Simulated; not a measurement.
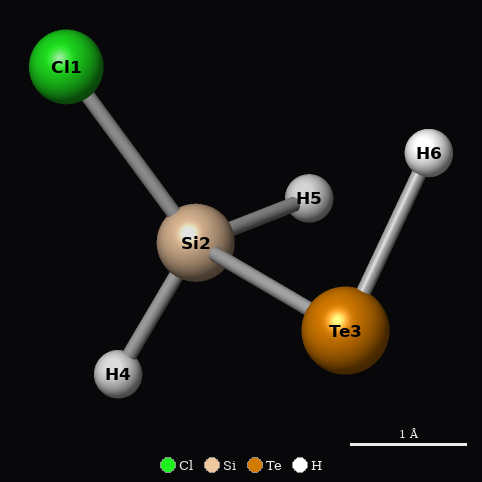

Figure made from data computed with an electronic-structure code.

Orthographic view with a scale bar. Geometry: atoms displaced at random (about 0.07 Å) from a stationary point of GFN2-xTB.

Give an XYZ file in the frame of the picture: x to the right, y up, z towards the viewer, origin at the mean of the atomic positions.

```xyz
6
ClH3SiTe
Cl  -1.54   1.39  -0.13
Si  -0.42  -0.13  -0.53
Te   0.88  -0.89   1.51
H   -1.09  -1.27  -0.93
H    0.56   0.25  -1.61
H    1.60   0.65   1.69
```

The run behind this (6 atoms in its input) took 87 s of wall time on 4 threads (processor not recorded). The program was a development build.
